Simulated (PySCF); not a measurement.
**Run report: CH$_{7}$NO$_{2}$Si, geometry relaxation**

System: CH$_{7}$NO$_{2}$Si, SMILES CO[SiH](N)O.
Method: PBE0-D3(BJ)/def2-SVP geometry optimisation, gas phase (PySCF 2.14.0).

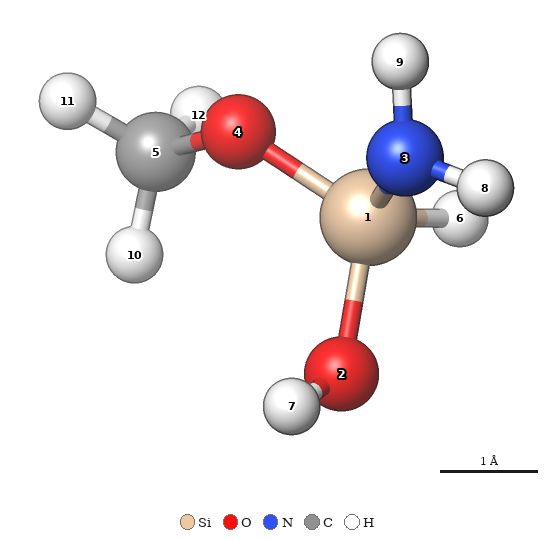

Figure 1. The structure as given in the input (ball-and-stick view, seen at a tilt; atoms are numbered from 1 in the order of the input). Bond lengths as drawn: C–H 1.08 to 1.10 Å, C–O 1.42 Å, H–N 1.00 to 1.01 Å, H–O 0.96 Å, H–Si 1.44 Å, N–Si 1.68 Å and O–Si 1.65 to 1.66 Å.

Input file:
```
{"job": {"xc": "PBE0", "basis": "def2-SVP", "d3": "d3bj", "grid": 2, "kind": "geom", "shake": 0.01}, "charge": 0, "multiplicity": 1}
Si    -0.112637    -0.497209     0.615677
O     -1.386290     0.339600     1.262166
N      1.229282    -0.374399     1.622773
O      0.508035     0.182922    -0.754222
C     -0.240790     0.494035    -1.915655
H     -0.778955    -1.755153     0.376704
H     -1.229600     1.204916     1.646585
H      1.183032    -0.764817     2.546427
H      2.135067    -0.617065     1.248370
H     -1.188591     0.987236    -1.656366
H      0.365530     1.172585    -2.496937
H     -0.445591    -0.400236    -2.478522
```

The first line tells a small driver script what to run in PySCF; the rest is the geometry in Å.

Hardware: 1 CPU thread, shared host.

Command:
```bash
OMP_NUM_THREADS=1 python <driver script> task.json out
```

What the program printed:
```
step   0  E = -536.44322636  max force = 0.028490
step   1  E = -536.44799171  max force = 0.005516
step   2  E = -536.44839892  max force = 0.001604
step   3  E = -536.44847125  max force = 0.000874
step   4  E = -536.44851437  max force = 0.000988
step   5  E = -536.44857991  max force = 0.001041
step   6  E = -536.44861506  max force = 0.000859
step   7  E = -536.44863833  max force = 0.000446
step   8  E = -536.44865222  max force = 0.000449
optimisation converged
```

Trajectory as extended XYZ (Å, eV, eV/Å), 9 frames, from step=0 to step=8:
```
12
Properties=species:S:1:pos:R:3:forces:R:3 step=0 energy=-14597.36371
Si   -0.1126   -0.4972    0.6157   -0.5130   1.0705  -0.2624
O    -1.3863    0.3396    1.2622   -0.2793   0.0394   0.0671
N     1.2293   -0.3744    1.6228    0.8485  -0.2508   0.7009
O     0.5080    0.1829   -0.7542   -0.3257   0.0497  -0.6194
C    -0.2408    0.4940   -1.9157    0.3735   0.1166   1.4650
H    -0.7790   -1.7551    0.3767   -0.1557  -0.9116  -0.2832
H    -1.2296    1.2049    1.6466    0.1673   0.0742  -0.0231
H     1.1830   -0.7648    2.5464   -0.1806  -0.1193   0.5772
H     2.1351   -0.6171    1.2484    0.2225   0.1359  -0.3184
H    -1.1886    0.9872   -1.6564   -0.1506   0.0682  -0.0532
H     0.3655    1.1726   -2.4969    0.2392   0.4245  -0.5912
H    -0.4456   -0.4002   -2.4785   -0.2459  -0.6972  -0.6594
12
Properties=species:S:1:pos:R:3:forces:R:3 step=1 energy=-14597.49338
Si   -0.1385   -0.4313    0.6480   -0.1206  -0.2182  -0.2007
O    -1.3863    0.4592    1.2813   -0.0163   0.0088  -0.0303
N     1.1855   -0.4787    1.7288    0.2129   0.0951  -0.0076
O     0.4852    0.2117   -0.7506    0.1097   0.0469   0.2836
C    -0.2653    0.5072   -1.8880   -0.0544   0.0136  -0.2295
H    -0.7493   -1.7509    0.3266   -0.1519   0.0625   0.0294
H    -1.1332    1.3176    1.6379    0.0224  -0.0413  -0.0003
H     1.0912   -0.9267    2.6322   -0.0341  -0.0005   0.0096
H     2.1054   -0.6457    1.3362    0.0342   0.0417   0.0190
H    -1.2211    1.0086   -1.6467    0.0268  -0.0098   0.0179
H     0.3167    1.1839   -2.5370   -0.0349  -0.0308   0.0422
H    -0.4993   -0.3992   -2.4807    0.0061   0.0321   0.0667
12
Properties=species:S:1:pos:R:3:forces:R:3 step=2 energy=-14597.50446
Si   -0.1472   -0.4479    0.6434   -0.0048  -0.0825  -0.0577
O    -1.3882    0.4502    1.2771   -0.0548   0.0103   0.0046
N     1.1897   -0.4720    1.7167    0.0489  -0.0085  -0.0177
O     0.4868    0.2054   -0.7425    0.0692   0.0465   0.0673
C    -0.2600    0.5073   -1.8840   -0.0448  -0.0289  -0.0802
H    -0.7950   -1.7513    0.3283   -0.0365   0.0318   0.0189
H    -1.1228    1.3024    1.6380    0.0226  -0.0026   0.0120
H     1.1010   -0.9085    2.6266   -0.0016  -0.0041   0.0076
H     2.1136   -0.6245    1.3265   -0.0056   0.0358   0.0099
H    -1.2132    1.0104   -1.6396    0.0058   0.0048   0.0063
H     0.3234    1.1828   -2.5298    0.0050  -0.0103   0.0178
H    -0.4969   -0.3986   -2.4728   -0.0033   0.0077   0.0113
12
Properties=species:S:1:pos:R:3:forces:R:3 step=3 energy=-14597.50643
Si   -0.1528   -0.4505    0.6419    0.0310  -0.0045   0.0068
O    -1.3906    0.4481    1.2839   -0.0269   0.0110   0.0003
N     1.1903   -0.4709    1.7100   -0.0296  -0.0449   0.0023
O     0.4864    0.2089   -0.7385    0.0102   0.0284  -0.0043
C    -0.2584    0.5042   -1.8854   -0.0071  -0.0190  -0.0078
H    -0.8165   -1.7445    0.3268   -0.0014   0.0007   0.0043
H    -1.1154    1.2933    1.6543    0.0141   0.0014   0.0108
H     1.1081   -0.9086    2.6202    0.0104   0.0017  -0.0053
H     2.1162   -0.6058    1.3193   -0.0022   0.0269  -0.0032
H    -1.2112    1.0096   -1.6449    0.0023   0.0047   0.0001
H     0.3290    1.1763   -2.5301    0.0027  -0.0021  -0.0067
H    -0.4940   -0.4043   -2.4696   -0.0034  -0.0042   0.0027
12
Properties=species:S:1:pos:R:3:forces:R:3 step=4 energy=-14597.50760
Si   -0.1566   -0.4470    0.6414    0.0323   0.0262   0.0287
O    -1.3917    0.4499    1.2936    0.0028   0.0096  -0.0088
N     1.1893   -0.4733    1.7060   -0.0508  -0.0503   0.0080
O     0.4850    0.2189   -0.7354   -0.0203   0.0274  -0.0265
C    -0.2581    0.5009   -1.8879    0.0109  -0.0236   0.0288
H    -0.8284   -1.7349    0.3204    0.0112  -0.0113  -0.0028
H    -1.1073    1.2864    1.6770    0.0042  -0.0002   0.0077
H     1.1142   -0.9184    2.6132    0.0131   0.0036  -0.0081
H     2.1170   -0.5868    1.3136   -0.0001   0.0191  -0.0085
H    -1.2118    1.0077   -1.6543   -0.0002   0.0063  -0.0037
H     0.3302    1.1669   -2.5379    0.0036  -0.0011  -0.0096
H    -0.4908   -0.4145   -2.4618   -0.0067  -0.0057  -0.0053
12
Properties=species:S:1:pos:R:3:forces:R:3 step=5 energy=-14597.50939
Si   -0.1625   -0.4356    0.6416    0.0128   0.0386   0.0398
O    -1.3922    0.4560    1.3143    0.0429   0.0046  -0.0194
N     1.1871   -0.4805    1.6991   -0.0466  -0.0385   0.0119
O     0.4799    0.2444   -0.7288   -0.0525   0.0217  -0.0350
C    -0.2597    0.4937   -1.8923    0.0360  -0.0148   0.0535
H    -0.8433   -1.7143    0.3037    0.0191  -0.0176  -0.0071
H    -1.0919    1.2738    1.7258   -0.0129  -0.0026   0.0011
H     1.1284   -0.9456    2.5970    0.0114   0.0050  -0.0062
H     2.1172   -0.5472    1.3025    0.0018   0.0045  -0.0118
H    -1.2143    1.0063   -1.6763   -0.0031   0.0060  -0.0051
H     0.3314    1.1422   -2.5569    0.0006  -0.0009  -0.0140
H    -0.4889   -0.4375   -2.4417   -0.0096  -0.0061  -0.0077
12
Properties=species:S:1:pos:R:3:forces:R:3 step=6 energy=-14597.51034
Si   -0.1645   -0.4270    0.6427   -0.0039   0.0189   0.0219
O    -1.3917    0.4595    1.3267    0.0442  -0.0003  -0.0155
N     1.1871   -0.4864    1.6951   -0.0188  -0.0162   0.0083
O     0.4746    0.2635   -0.7245   -0.0442   0.0195  -0.0193
C    -0.2625    0.4900   -1.8939    0.0306  -0.0085   0.0375
H    -0.8448   -1.7027    0.2922    0.0126  -0.0108  -0.0040
H    -1.0860    1.2663    1.7557   -0.0172  -0.0021  -0.0025
H     1.1405   -0.9658    2.5857    0.0056   0.0038  -0.0023
H     2.1172   -0.5222    1.2950    0.0020  -0.0033  -0.0084
H    -1.2152    1.0115   -1.6909   -0.0020   0.0049  -0.0034
H     0.3318    1.1211   -2.5725    0.0006  -0.0033  -0.0074
H    -0.4954   -0.4520   -2.4233   -0.0096  -0.0027  -0.0048
12
Properties=species:S:1:pos:R:3:forces:R:3 step=7 energy=-14597.51098
Si   -0.1638   -0.4220    0.6443   -0.0114  -0.0087  -0.0031
O    -1.3911    0.4586    1.3339    0.0229  -0.0049  -0.0024
N     1.1897   -0.4903    1.6919    0.0100   0.0082   0.0008
O     0.4689    0.2775   -0.7214   -0.0179   0.0138   0.0059
C    -0.2666    0.4891   -1.8934    0.0131  -0.0008   0.0029
H    -0.8385   -1.6988    0.2853    0.0014  -0.0002   0.0004
H    -1.0881    1.2607    1.7731   -0.0122   0.0000  -0.0042
H     1.1534   -0.9794    2.5774   -0.0009   0.0009   0.0014
H     2.1188   -0.5052    1.2880    0.0011  -0.0072  -0.0022
H    -1.2131    1.0259   -1.7003    0.0006   0.0031   0.0005
H     0.3337    1.0995   -2.5859    0.0003  -0.0048  -0.0015
H    -0.5121   -0.4600   -2.4048   -0.0070   0.0005   0.0015
12
Properties=species:S:1:pos:R:3:forces:R:3 step=8 energy=-14597.51136
Si   -0.1617   -0.4215    0.6455   -0.0081  -0.0231  -0.0189
O    -1.3913    0.4524    1.3375   -0.0011  -0.0079   0.0102
N     1.1945   -0.4909    1.6889    0.0226   0.0223  -0.0045
O     0.4642    0.2850   -0.7197    0.0044   0.0085   0.0203
C    -0.2711    0.4907   -1.8919   -0.0040   0.0024  -0.0204
H    -0.8294   -1.7012    0.2832   -0.0054   0.0059   0.0017
H    -1.0954    1.2551    1.7800   -0.0034   0.0022  -0.0042
H     1.1657   -0.9843    2.5721   -0.0047  -0.0013   0.0031
H     2.1221   -0.4945    1.2813    0.0006  -0.0081   0.0022
H    -1.2073    1.0473   -1.7044    0.0026   0.0019   0.0026
H     0.3370    1.0790   -2.5966    0.0008  -0.0051   0.0028
H    -0.5363   -0.4615   -2.3880   -0.0043   0.0022   0.0052
```

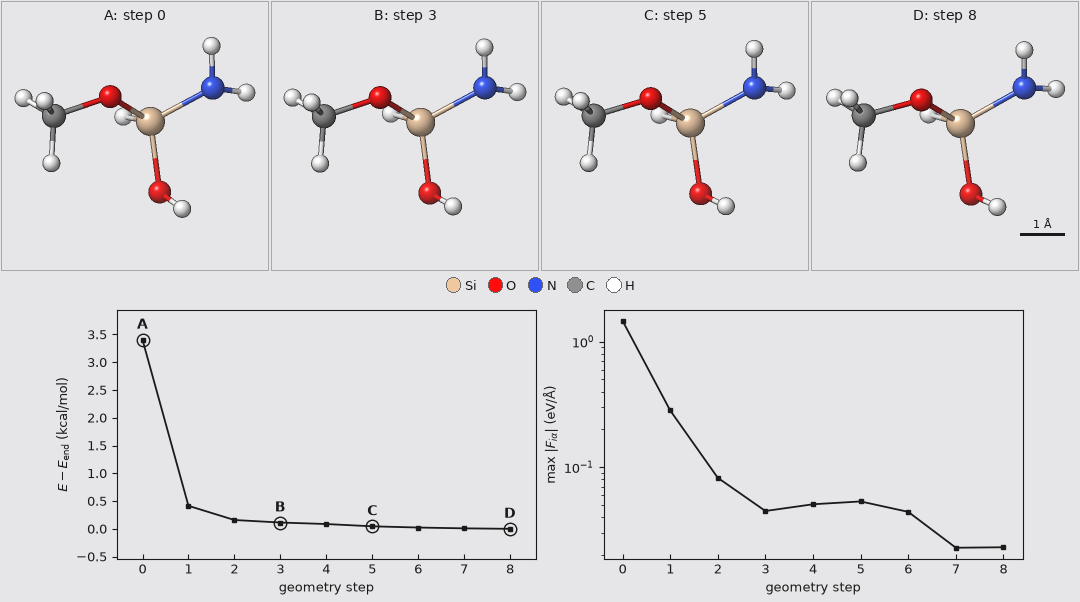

Figure 2. Frames of the relaxation (ball-and-stick view, seen at a tilt) above the curves, on which the letters mark them (steps are counted from 0).

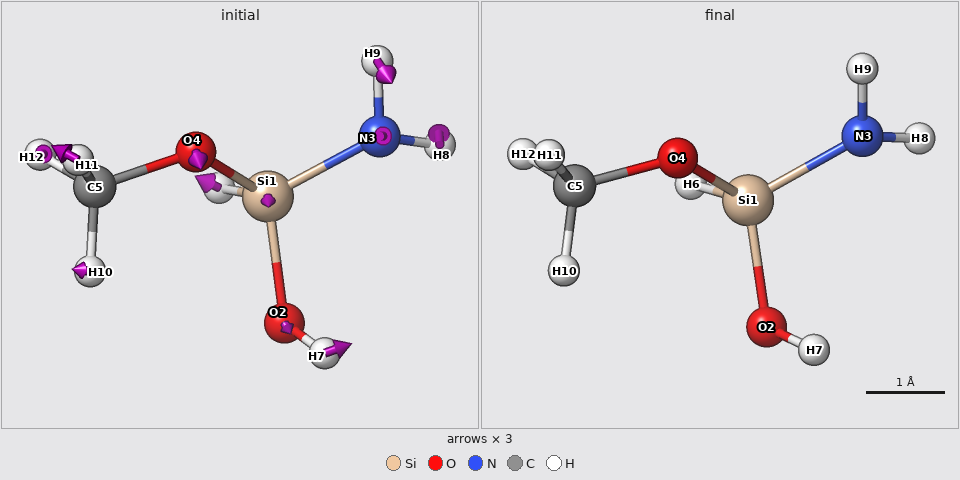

Figure 3. Before (left) and after (right) the relaxation, at one scale (ball-and-stick view, seen at a tilt). The pink arrows give the displacements, magnified 3 times. The energy falls by 3.40 kcal/mol in 8 geometry steps. Largest force component: 1.5 eV/Å at the start, 0.023 eV/Å at the end. The atom that moves furthest after the best rigid fit is H9 (0.20 Å). Largest moves by element: H 0.20 Å, O 0.12 Å, N 0.11 Å, Si 0.07 Å, C 0.02 Å. Distances before and after: Si1–H6 1.443 → 1.488 Å, Si1–N3 1.682 → 1.713 Å, C5–H12 1.076 → 1.106 Å, C5–H11 1.080 → 1.101 Å. Among the angles that change: Si1–O2–H7 119.1° → 113.8°, H8–N3–H9 106.8° → 112.0°, O2–Si1–H6 98.6° → 102.8°. (Atoms are counted from 1 in the order of the input.)

Results in brief:

```csv
quantity,value
outcome,converged
total energy,−536.448652 hartree
dipole moment,1.20 D
point group,C1
wall time,49 s
peak memory,0.61 GiB
```

Hardware used: one thread of Arm Neoverse V2. The machine was shared with other jobs.
